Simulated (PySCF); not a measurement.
# One shape, several levels: C2H3Br (SMILES C=CBr)

We compute a comparison of 6 runs (B3LYP/aug-cc-pVDZ, BHLYP/aug-cc-pVDZ, BLYP/aug-cc-pVDZ, M06-2X/aug-cc-pVDZ, TPSS/aug-cc-pVDZ, r2SCAN/aug-cc-pVDZ) of C2H3Br. The job is set up through a Python script.

The results are computed with PySCF 2.14.0.

### 1 The structure to begin with

C2H3Br: 6 atoms, total charge 0, spin state singlet. As SMILES, `C=CBr`. Geometry: relaxed at PBE0-D4/def2-TZVP.

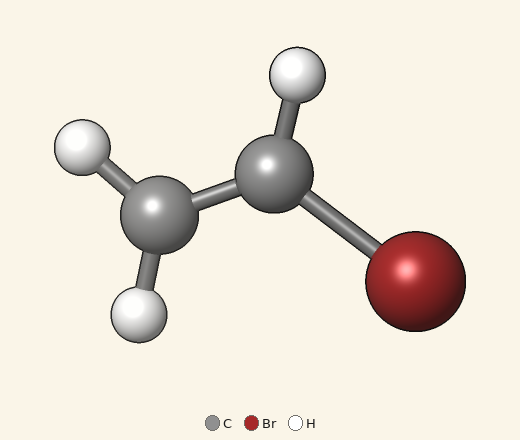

The structure, seen from a chosen angle (carbon grey, bromine red, hydrogen white).

### 2 The energy at B3LYP/aug-cc-pVDZ (run 1)

Input file input.py:

```python
from pyscf import gto, dft

system = gto.M(
    atom='''
C   -0.550460   0.207600  -0.473000
C    0.418150   0.025740   0.403150
Br   1.201850  -1.649360   0.746820
H   -0.963860  -0.603240  -1.059290
H   -0.955390   1.202650  -0.619610
H    0.849720   0.816610   1.001930
''',
    max_memory=1860,
    basis='aug-cc-pvdz',
    verbose=3,
)

mf = dft.RKS(system, xc='b3lyp')
mf.grids.level = 5
mf.conv_tol = 1e-10
mf.kernel()
if not mf.converged:
    mf = mf.newton().run(mf.mo_coeff, mf.mo_occ)

e_final = mf.e_tot
print('E = %.10f Eh' % e_final)
```

Launch:

```bash
$ OMP_NUM_THREADS=1 python input.py
```

What it wrote:

```text
converged SCF energy = -2652.15574430387
E = -2652.1557443039 Eh
```

Run time: 24 s. Hardware: 1 thread of Intel Xeon at 2.70GHz, shared host; peak memory 0.58 GiB.

### 3 The energy at BHLYP/aug-cc-pVDZ (run 2)

Input file geometry.xyz:

```xyz
6

C     -0.550460     0.207600    -0.473000
C      0.418150     0.025740     0.403150
Br     1.201850    -1.649360     0.746820
H     -0.963860    -0.603240    -1.059290
H     -0.955390     1.202650    -0.619610
H      0.849720     0.816610     1.001930
```

Input file input.py:

```python
from pyscf import gto, dft

mol = gto.M(
    atom='geometry.xyz',
    basis='aug-cc-pvdz',
    max_memory=1860,
    charge=0,
    verbose=4,
)

calc0 = dft.RKS(mol)
calc0.xc = 'bhandhlyp'
calc0.conv_tol = 1e-10
calc0.grids.level = 5
calc0.kernel()
if not calc0.converged:
    calc0 = calc0.newton().run(calc0.mo_coeff, calc0.mo_occ)

energy = calc0.e_tot
print('E(%s) = %.9f' % ('BHLYP', energy))
```

Launch:

```bash
$ OMP_NUM_THREADS=1 python input.py
```

What it wrote:

```text
PySCF version 2.14.0

[... 74 lines left out ...]
converged SCF energy = -2652.06376655684
E(BHLYP) = -2652.063766557
```

Run time: 23 s. Hardware: 1 thread of Intel Xeon at 2.70GHz, shared host; peak memory 0.57 GiB.

Runs 3 to 5 aren't shown in full; the table further down has their settings and results.

### 4 The energy at r2SCAN/aug-cc-pVDZ (run 6)

Input file mol.xyz:

```xyz
6
C2H3Br
C     -0.550460     0.207600    -0.473000
C      0.418150     0.025740     0.403150
Br     1.201850    -1.649360     0.746820
H     -0.963860    -0.603240    -1.059290
H     -0.955390     1.202650    -0.619610
H      0.849720     0.816610     1.001930
```

Input file input.py:

```python
# C=CBr
from pyscf import gto, dft

mol = gto.Mole()
mol.atom = 'mol.xyz'
mol.basis = 'aug-cc-pvdz'
mol.verbose = 3
mol.max_memory = 1860
mol.spin = 0
mol.build()

myscf = dft.RKS(mol)
myscf.xc = 'r2scan'
myscf.grids.level = 5
myscf.conv_tol = 1e-10
myscf.kernel()
if not myscf.converged:
    myscf = myscf.newton().run(myscf.mo_coeff, myscf.mo_occ)

e_tot = myscf.e_tot
print('E = %.10f Eh' % e_tot)
```

Launch:

```bash
$ OMP_NUM_THREADS=1 python input.py
```

What it wrote:

```text
converged SCF energy = -2652.05914690319
E = -2652.0591469032 Eh
```

Wall time 30 s (1 thread of Intel Xeon at 2.70GHz, shared host); peak memory 0.6 GiB.

### 5 The series

| run | level | energy (Eh) | dipole moment (D) | HOMO energy (eV) | LUMO energy (eV) | wall time |
| --- | --- | --- | --- | --- | --- | --- |
| 1 | B3LYP/aug-cc-pVDZ | -2652.155744 | 1.45 | -7.23 | -0.70 | 24 s |
| 2 | BHLYP/aug-cc-pVDZ | -2652.063767 | 1.57 | -8.44 | 0.26 | 23 s |
| 3 | BLYP/aug-cc-pVDZ | -2652.111088 | 1.35 | -6.16 | -1.30 | 18 s |
| 4 | M06-2X/aug-cc-pVDZ | -2652.132866 | 1.56 | -8.60 | -0.04 | 33 s |
| 5 | TPSS/aug-cc-pVDZ | -2652.051775 | 1.45 | -6.35 | -1.22 | 30 s |
| 6 | r2SCAN/aug-cc-pVDZ | -2652.059147 | 1.47 | -6.56 | -1.19 | 30 s |

### 6 Results

| quantity | value |
| --- | --- |
| run 6: total energy | -2652.05915 Eh |
| run 6: dipole moment | 1.47 D |
| run 6: HOMO energy | -6.56 eV |
| run 6: LUMO energy | -1.19 eV |
| run 6: HOMO–LUMO gap | 5.37 eV |

The dipole moment (its size) runs from 1.35 D (BLYP/aug-cc-pVDZ) to 1.57 D (BHLYP/aug-cc-pVDZ). The HOMO–LUMO gap runs from 4.86 eV (BLYP/aug-cc-pVDZ) to 8.70 eV (BHLYP/aug-cc-pVDZ). Totals of different functionals can't be ranked against each other. All runs together took 2.6 min, the longest 33 s.
